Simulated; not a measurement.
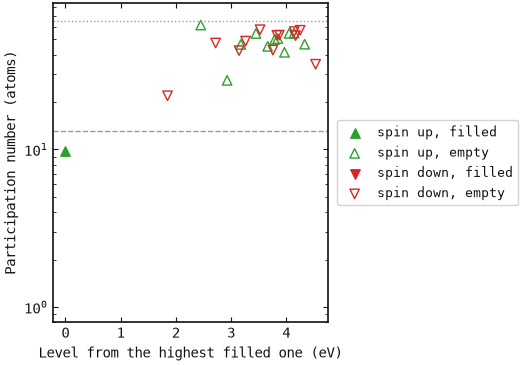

Levels near the gap of a 65-atom cell against the number of atoms over which each spreads (dotted: all atoms; dashed: a fifth of them). Host LiF.

Structure: F₃₂Li₃₃ (defect cell), 65 atoms in the cell.

Method: DFT, r2SCAN, PAW, plane waves, one k point, (0.25, 0.25, 0.25), Fermi-Dirac smearing of 0.01 eV.

Q: Which of these levels are localised (under the dashed line)?

A: 1 of the 24 levels shown spreads over less than a fifth of the cell: 0.00 eV (spin up, filled, over about 10 atoms, mostly Li).

Q: How far apart are the highest filled and the lowest empty level?

A: The lowest empty level lies 1.85 eV above the highest filled one.

Q: What is the spin state?

A: The cell's moment is 1.0 μB.

One k point in a finite cell, so levels carry errors of tenths of an eV.

Time and hardware: a run of the r2SCAN single point behind this (65 atoms in its input) took 38 s of wall time on 8 threads of Intel Xeon Platinum 8259CL. The host was shared, so the time is rough. The program was a development build.
